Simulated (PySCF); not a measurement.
**M06-2X/SBKJC (core potential) run of SbH3 (SMILES [H][Sb]([H])[H])**

What is the vertical ionisation energy of SbH3 at M06-2X/SBKJC (core potential)? The job is set up through a Python script.

Program for the calculation: PySCF 2.14.0.

7 further runs of the same task are left out: 7 set aside as unsound or not needed.

## 1. The system as given

SbH3 has 4 atoms, charge 0, and is taken as a singlet. As SMILES, `[H][Sb]([H])[H]`. Geometry: a GFN2-xTB relaxation, a rough one for these elements and not checked as a minimum.

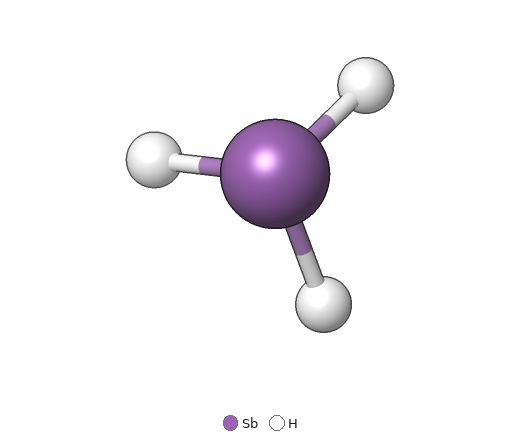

The structure, seen from a chosen angle (antimony purple, hydrogen white).

## 2. A single-point energy at M06-2X/SBKJC (core potential)

Input file geometry.xyz:

```xyz
4
H3Sb
Sb    -0.005390     0.006960     0.745310
H      1.362810    -0.030960    -0.238400
H     -0.656650     1.191140    -0.261420
H     -0.700770    -1.167140    -0.245490
```

Input file calc.py:

```python
from pyscf import gto, dft

mol = gto.M(
    atom='geometry.xyz',
    basis='sbkjc',
    ecp={'Sb': 'sbkjc'},
    spin=0,
    verbose=3,
    max_memory=1860,
)

mf = dft.RKS(mol, xc='m06-2x')
mf.grids.level = 5
mf.conv_tol = 1e-10
mf.kernel()
if not mf.converged:
    mf = mf.newton().run(mf.mo_coeff, mf.mo_occ)

e_tot = mf.e_tot
print('E(%s) = %.9f' % ('M06-2X', e_tot))
```

On the command line:

```
OMP_NUM_THREADS=1 python calc.py
```

Output:

```text
converged SCF energy = -7.14984005280685
E(M06-2X) = -7.149840053
```

It took 1.5 s on 1 thread of Arm Neoverse V2, shared host; peak memory 0.17 GiB.

## 3. The doublet cation at the same level

Input file run.py:

```python
from pyscf import gto, dft

mol = gto.M(
    atom='''
Sb    -0.010186     0.013152     1.408432
H      2.575338    -0.058506    -0.450511
H     -1.240889     2.250928    -0.494012
H     -1.324263    -2.205575    -0.463909
''',
    max_memory=1860,
    basis='sbkjc',
    verbose=3,
    charge=1,
    spin=1,
    unit='bohr',
    ecp={'Sb': 'sbkjc'},
)

mf = dft.UKS(mol, xc='m06-2x')
mf.conv_tol = 1e-10
mf.grids.level = 5
mf.kernel()
if not mf.converged:
    mf = mf.newton().run(mf.mo_coeff, mf.mo_occ)

e_tot = mf.e_tot
print('E = %.10f Eh' % e_tot)
```

On the command line:

```
OMP_NUM_THREADS=1 python run.py
```

Output:

```text
converged SCF energy = -6.77647227349197  <S^2> = 0.7506908  2S+1 = 2.0006907
E = -6.7764722735 Eh
```

It took 2.8 s on 1 thread of Arm Neoverse V2, shared host; peak memory 0.19 GiB.

## 4. Summary of results

At M06-2X/SBKJC (core potential):

| quantity | value |
| --- | --- |
| singlet SbH3: total energy | -7.14984 Eh |
| singlet SbH3: dipole moment | 0.53 D |
| singlet SbH3: HOMO energy | -8.46 eV |
| singlet SbH3: LUMO energy | 0.89 eV |
| singlet SbH3: HOMO–LUMO gap | 9.35 eV |
| doublet cation: total energy | -6.77647 Eh |
| doublet cation: HOMO energy (highest over α and β) | -16.71 eV |
| doublet cation: LUMO energy (lowest over α and β) | -12.09 eV |
| doublet cation: ⟨S²⟩ | 0.751 |
| vertical ionisation energy (to the doublet cation) | 10.160 eV |

**Reading.** The vertical ionisation energy comes to 10.16 eV (234 kcal/mol). The negative HOMO energy of the first species, 8.46 eV, lies 1.70 eV below that difference. Mulliken charges (singlet SbH3) run from -0.10 on H2 to +0.30 on Sb1.
